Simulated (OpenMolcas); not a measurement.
## Energy and gradient calculation, with input and output: SiH4O3 (part 1 of 3)

The run: energy and gradient calculation of SiH4O3, SMILES O[SiH](O)O. Method and program: CASSCF/ANO-R1, sfX2C (OpenMolcas 26.06).

The geometry comes from this level: PBE0-D4/def2-TZVP.

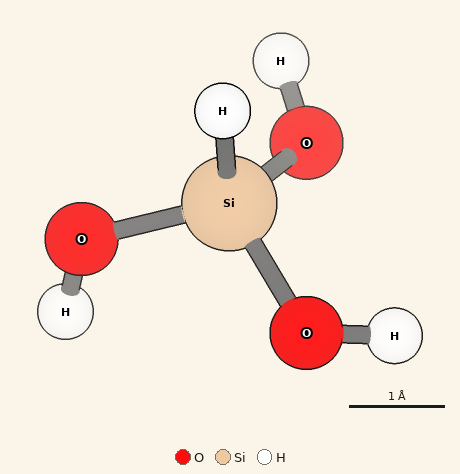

Fig. 1: The input geometry (ball-and-stick view, seen at a tilt).

Input file:
```
&GATEWAY
 Coord
 8
 bohr
 O      0.10941514     3.05908865    -0.42518838
 Si    -0.32427700     0.15609138     0.50871427
 O      2.20965676    -1.62724317     0.37133118
 O     -2.36366944    -1.20885780    -1.36305945
 H      0.33410358     3.34443730    -2.20058607
 H     -1.21471595     0.39570865     3.14072482
 H      3.58084203    -1.23777061     1.48683651
 H     -2.15750032    -2.98897981    -1.62459755
 Basis = ANO-R1
 Group = NoSym
 RICD

&SEWARD

&RASSCF
 FileOrb = $CurrDir/step2.RasOrb
 Spin = 1
 Nactel = 2 0 0
 Inactive = 20
 Ras2 = 2
 CIRoot = 3 3 1
 RlxRoot = 3
 OrbListing = Few
 OrbAppear = Compact

&ALASKA
```

Run as:
```bash
export MOLCAS_MEM=1860
pymolcas step3.inp > step3.log
```

Output:
```
--- Start Module: gateway ---

                                              &GATEWAY

                       available to each process: 1.9 GB of memory, 1 thread

++    Symmetry information:
      ---------------------

                    Character Table for C1

                             E
                    a        1  x, y, xy, Rz, z, xz, Ry, yz, Rx, I
--

++    Basis set information:
      ----------------------

      Basis set label: O.ANO-R...3S2P1D.

      Electronic valence basis set:
      ------------------
      Associated Effective Charge   8.000000 au
      Associated Actual Charge      8.000000 au
      Nuclear Model: Finite nucleus - Gaussian distribution
        Gaussian exponent, Xi/bohr**(-2):  5.86314E+08

      Shell  nPrim  nBasis  Cartesian Spherical Contaminant
         s      13       3        X
         p       8       2        X
         d       4       1                 X

      Basis set label: SI.ANO-R...4S3P1D.

      Electronic valence basis set:
      ------------------
      Associated Effective Charge  14.000000 au
      Associated Actual Charge     14.000000 au
      Nuclear Model: Finite nucleus - Gaussian distribution
        Gaussian exponent, Xi/bohr**(-2):  4.34677E+08

      Shell  nPrim  nBasis  Cartesian Spherical Contaminant
         s      16       4        X
         p      11       3        X
         d       7       1                 X

      Basis set label: O.ANO-R...3S2P1D.

      Electronic valence basis set:
      ------------------
      Associated Effective Charge   8.000000 au
      Associated Actual Charge      8.000000 au
      Nuclear Model: Finite nucleus - Gaussian distribution
        Gaussian exponent, Xi/bohr**(-2):  5.86314E+08

      Shell  nPrim  nBasis  Cartesian Spherical Contaminant
         s      13       3        X
         p       8       2        X
         d       4       1                 X

      Basis set label: H.ANO-R...2S1P.

      Electronic valence basis set:
      ------------------
      Associated Effective Charge   1.000000 au
      Associated Actual Charge      1.000000 au
      Nuclear Model: Finite nucleus - Gaussian distribution
        Gaussian exponent, Xi/bohr**(-2):  2.12482E+09

      Shell  nPrim  nBasis  Cartesian Spherical Contaminant
         s       7       2        X
         p       4       1        X
--

++    Molecular structure info:
      -------------------------

                    ************************************************
                    **** Cartesian Coordinates / bohr, angstrom ****
                    ************************************************

     Center  Label                x              y              z                     x              y              z
        1      O1               0.109415       3.059089      -0.425188              0.057900       1.618800      -0.225000
        2      SI2             -0.324277       0.156091       0.508714             -0.171600       0.082600       0.269200
        3      O3               2.209657      -1.627243       0.371331              1.169300      -0.861100       0.196500
        4      O4              -2.363669      -1.208858      -1.363059             -1.250800      -0.639700      -0.721300
        5      H5               0.334104       3.344437      -2.200586              0.176800       1.769800      -1.164500
        6      H6              -1.214716       0.395709       3.140725             -0.642800       0.209400       1.662000
        7      H7               3.580842      -1.237771       1.486837              1.894900      -0.655000       0.786800
        8      H8              -2.157500      -2.988980      -1.624598             -1.141700      -1.581700      -0.859700

                    ***************************************
                    *    InterNuclear Distances / bohr    *
                    ***************************************

               1 O1            2 SI2           3 O3            4 O4            5 H5            6 H6
    1 O1       0.000000
    2 SI2      3.080204        0.000000
    3 O3       5.196842        3.101609        0.000000
    4 O4       5.021067        3.086381        4.909019        0.000000
    5 H5       1.812166        4.235484        5.903394        5.358351        0.000000
    6 H6       4.643560        2.788867        4.846463        4.917194        6.294716        0.000000
    7 H7       5.845481        4.260226        1.810025        6.592417        6.718261        5.329257
    8 H8       6.569370        4.219384        4.991004        1.811006        6.830229        5.920579

               7 H7            8 H8
    7 H7       0.000000
    8 H8       6.758426        0.000000

                    *******************************************
                    *    InterNuclear Distances / angstrom    *
                    *******************************************

               1 O1            2 SI2           3 O3            4 O4            5 H5            6 H6
    1 O1       0.000000
    2 SI2      1.629974        0.000000
    3 O3       2.750050        1.641301        0.000000
    4 O4       2.657034        1.633242        2.597741        0.000000
    5 H5       0.958957        2.241322        3.123942        2.835517        0.000000
    6 H6       2.457266        1.475805        2.564638        2.602067        3.331020        0.000000
    7 H7       3.093295        2.254415        0.957824        3.488557        3.555150        2.820121
    8 H8       3.476361        2.232802        2.641125        0.958343        3.614401        3.133035

               7 H7            8 H8
    7 H7       0.000000
    8 H8       3.576405        0.000000
--

            Nuclear Potential Energy            189.25012245 au

--- Stop Module: gateway /rc=_RC_ALL_IS_WELL_ ---
--- Module gateway spent 1 second ---

--- Start Module: seward ---

                                              &SEWARD

                       available to each process: 1.9 GB of memory, 1 thread

               SEWARD will generate:
                  Multipole Moment integrals up to order  2
                  Kinetic Energy integrals
                  Nuclear Attraction integrals (finite nuclei - Gaussian type)
                  One-Electron Hamiltonian integrals
                  Velocity integrals
                  Relativistic X2C integrals
                  Orbital angular momentum around ( -0.1155   0.0930  -0.0953 )
                  Velocity quadrupole around ( -0.1155   0.0930  -0.0953 )
                  Atomic mean-field integrals
                  RI decomposed two-electron repulsion integrals stored Cholesky style
                   - acCD auxiliary basis
                   - CD Threshold:   1.00E-04

                   Integrals are discarded if absolute value <: 1.00E-14
                   Integral cutoff threshold is set to       <: 1.00E-16

            Nuclear Potential Energy            189.25012245 au

      Basis set specifications :
      Symmetry species         a
      Basis functions           80

--- Stop Module: seward /rc=_RC_ALL_IS_WELL_ ---
--- Module seward spent 3 seconds ---

--- Start Module: rasscf ---

                                              &RASSCF

                       available to each process: 1.9 GB of memory, 1 thread

      Header of the ONEINT file:
      --------------------------

      OrdInt status: non-squared

      Cartesian coordinates in angstrom:
      -----------------------------------------------------
      No.  Label        X            Y            Z
      -----------------------------------------------------
       1   O1         0.05790000   1.61880000  -0.22500000
       2   SI2       -0.17160000   0.08260000   0.26920000
       3   O3         1.16930000  -0.86110000   0.19650000
       4   O4        -1.25080000  -0.63970000  -0.72130000
       5   H5         0.17680000   1.76980000  -1.16450000
       6   H6        -0.64280000   0.20940000   1.66200000
       7   H7         1.89490000  -0.65500000   0.78680000
       8   H8        -1.14170000  -1.58170000  -0.85970000
      -----------------------------------------------------
      Nuclear repulsion energy =  189.25012245

++    Wave function specifications:
      -----------------------------

      Number of closed shell electrons          40
      Number of electrons in active shells       2
      Max number of holes in RAS1 space          0
      Max nr of electrons in RAS3 space          0
      Number of inactive orbitals               20
      Number of active orbitals                  2
      Number of secondary orbitals              58
      Spin quantum number                      0.0
      State symmetry                             1
--

++    Orbital specifications:
      -----------------------

      Symmetry species                           1
                                                 a
      Frozen orbitals                            0
      Inactive orbitals                         20
      Active orbitals                            2
      RAS1 orbitals                              0
      RAS2 orbitals                              2
      RAS3 orbitals                              0
      Secondary orbitals                        58
      Deleted orbitals                           0
      Number of basis functions                 80
--

++    CI expansion specifications:
      ----------------------------

      Number of CSFs                             3
      Number of spin combinations                3
      Number of determinants                     4
      Number of root(s) required                 3
      Root chosen for geometry opt.              3
      CI roots used                              1     2     3
      weights                                0.333 0.333 0.333
      highest root included in the CI            3
      max. size of the explicit Hamiltonian      3
--

++    Optimization specifications:
      ----------------------------

      RASSCF algorithm: LK RI/DF
      Maximum number of macro iterations       200
      Maximum number of SX iterations          100
      Threshold for RASSCF energy            1.000E-08
      Threshold for max MO rotation          1.000E-01
      Threshold for max BLB element          1.000E-04
      Level shift parameter                  5.000E-01
      Make Quasi-Newton update
--

      The MO-coefficients are taken from the file:
      step2.RasOrb
      Title: RASSCF average (pseudo-natural) orbitals

      Total molecular charge    0.00

      ************************************************************************************************************************
      *                                            Wave function control section                                             *
      ************************************************************************************************************************

                                         RASSCF iterations: Energy and convergence statistics
                                         ----------------------------------------------------

          iter iter root      energy       change     param      element    value   shift minimum  type update hh:mm:ss
 Nr of preliminary CI iterations:   1
        1   1    3    0  -516.43746871    0.00E+00  -4.19E-06   20  32 1  3.03E-06   0.24   0.00    SX    NO    0:00:00
        2   1    3    0  -516.43746871   -2.20E-10  -3.59E-06   18  21 1  2.51E-06   0.24   0.00    SX    NO    0:00:00
        3   1    3    0  -516.43746871   -9.21E-11  -2.99E-06   18  21 1  2.09E-06   0.24   0.00    SX    NO    0:00:00
        4   1    3    0  -516.43746871   -5.09E-11  -2.53E-06   18  21 1  1.77E-06   0.24   0.00    SX    NO    0:00:00
      Convergence after  4 iterations
        5   1    3    0  -516.43746871   -3.09E-11  -2.53E-06   18  21 1  1.49E-06   0.24   0.00    SX    NO    0:00:00

      ************************************************************************************************************************
                                                      Wave function printout:
                       occupation of active orbitals, and spin coupling of open shells (u,d: Spin up or down)
      ************************************************************************************************************************

      Note: transformation to natural orbitals
      has been made, which may change the order of the CSFs.

      printout of CI-coefficients larger than  0.05 for root  1
      energy=    -516.821175
      conf/sym  11     Coeff  Weight
             1  20   0.12630 0.01595
             2  ud  -0.49876 0.24876
             3  02   0.85749 0.73529

      printout of CI-coefficients larger than  0.05 for root  2
      energy=    -516.508783
      conf/sym  11     Coeff  Weight
             1  20  -0.50325 0.25326
             2  ud   0.71270 0.50795
             3  02   0.48867 0.23879

      printout of CI-coefficients larger than  0.05 for root  3
      energy=    -515.982448
      conf/sym  11     Coeff  Weight
             1  20   0.85486 0.73079
             2  ud   0.49325 0.24330
             3  02   0.16098 0.02592

      Natural orbitals and occupation numbers for root  1
      sym 1:   0.000517   1.999483

      Natural orbitals and occupation numbers for root  2
      sym 1:   1.020623   0.979377

      Natural orbitals and occupation numbers for root  3
      sym 1:   1.999490   0.000510
```

Time and hardware: the OpenMolcas run behind this (8 atoms in its input) took 17 s of wall time on one thread of Intel Xeon Platinum 8259CL (Skylake/Cascade Lake). The host was shared, so the time is rough.
